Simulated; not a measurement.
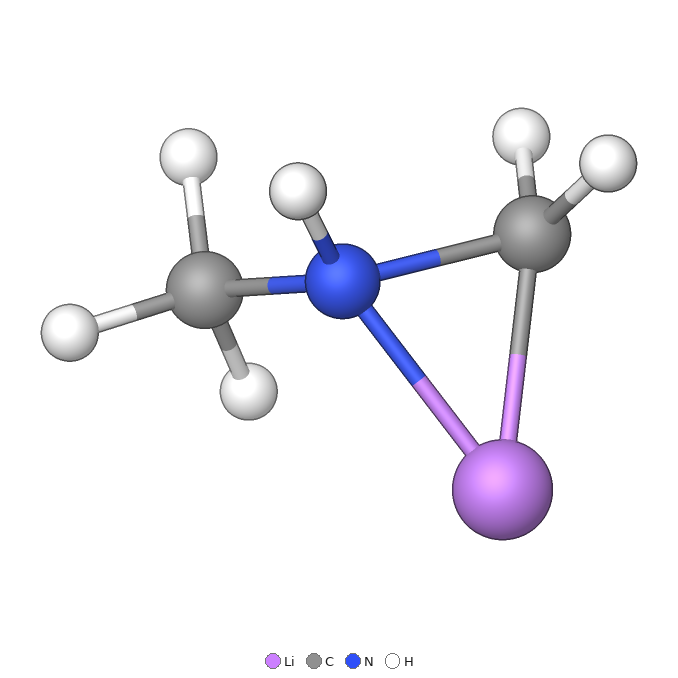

A ball-and-stick model of a molecule. Every bond is drawn as one stick, whatever its order.

Count the atoms of each element.

Answer. C2H6LiN, 10 atoms: 2 carbon, 6 hydrogen, 1 lithium and 1 nitrogen.

Which point group does it belong to?

Answer. C1.

The parts below concern this one geometry. Atoms keep their numbers from picture to picture. Computed geometry: PBE0-D4/def2-TZVP optimisation. No frequency run is at hand to confirm it as a minimum.

Dipole moment

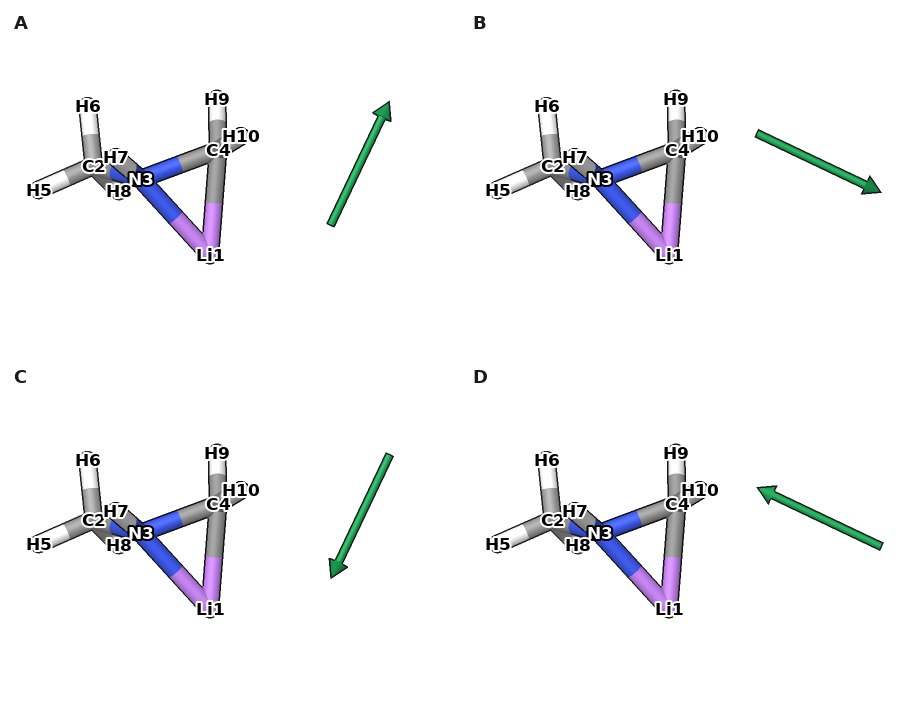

The same molecule four times, each with an arrow. No frequency run is at hand to confirm it as a minimum. Properties computed with RKS PBE0-D4/def2-TZVP.

Which arrow points along the dipole moment, from the negative to the positive end?

Answer. C. The dipole moment is 3.93 D; it points from the side of H9 to the side of H5 (the outermost atoms at the two ends).

Electronic properties

No frequency run is at hand to confirm it as a minimum. Method: RKS PBE0-D4/def2-TZVPP.

Estimate the HOMO energy (Kohn–Sham orbital).

Answer. −4.27 eV.

What is the HOMO–LUMO gap?

Answer. 3.64 eV.

Estimate the dispersion correction.

Answer. −12.0 kJ/mol.

Charges

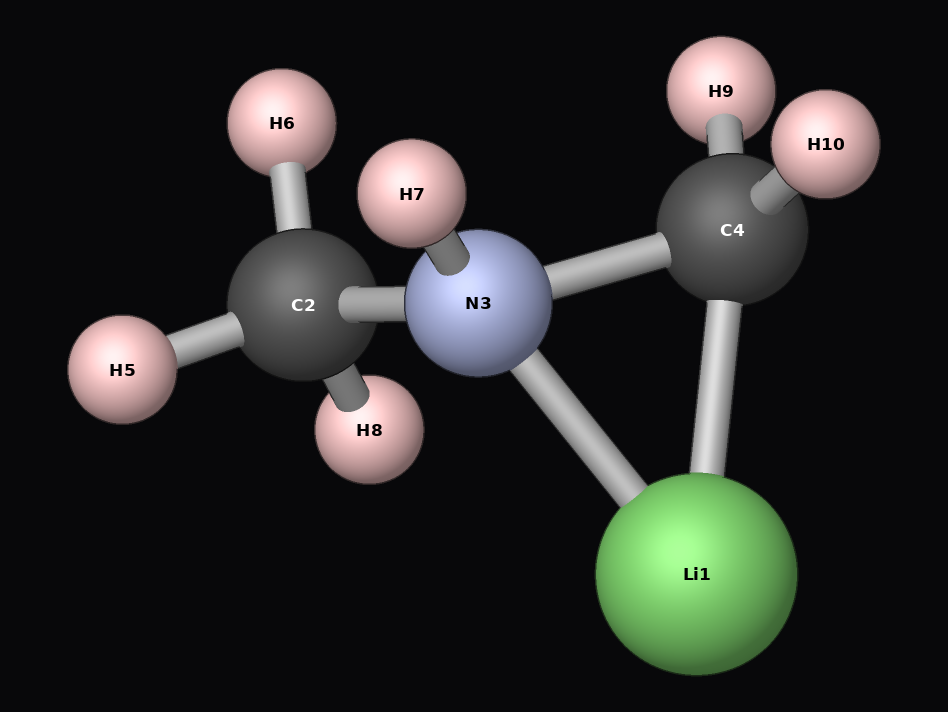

The questions are on Mulliken charges. No frequency run is at hand to confirm it as a minimum. Method: RKS PBE0-D4/def2-TZVP.

Which atom carries the highest charge (most positive or least negative)?

Answer. Li1 (0.69 e).

And the lowest?

Answer. C4 (−0.76 e).

Give the Mulliken charges atom by atom.

| atom | value (e) |
| --- | --- |
| Li1 | 0.69 |
| C2 | −0.26 |
| N3 | −0.42 |
| C4 | −0.76 |
| H5 | 0.12 |
| H6 | 0.12 |
| H7 | 0.21 |
| H8 | 0.11 |
| H9 | 0.09 |
| H10 | 0.11 |

Mulliken values depend strongly on the basis set and can even reverse the polarity of a bond.

Wall times with 10 atoms in the input: PBE0-D4/def2-TZVPP, 3 s; PBE0-D4/def2-TZVP, 24 s. They ran on 2 threads of Arm Neoverse V1. Launch command: `dft run in.yaml --threads 2 --pin off --events-out ev --progress --plain --max-ram 4352MiB`. Each time covers all that its run computed. The hosts were shared with other jobs. The program was a development build.
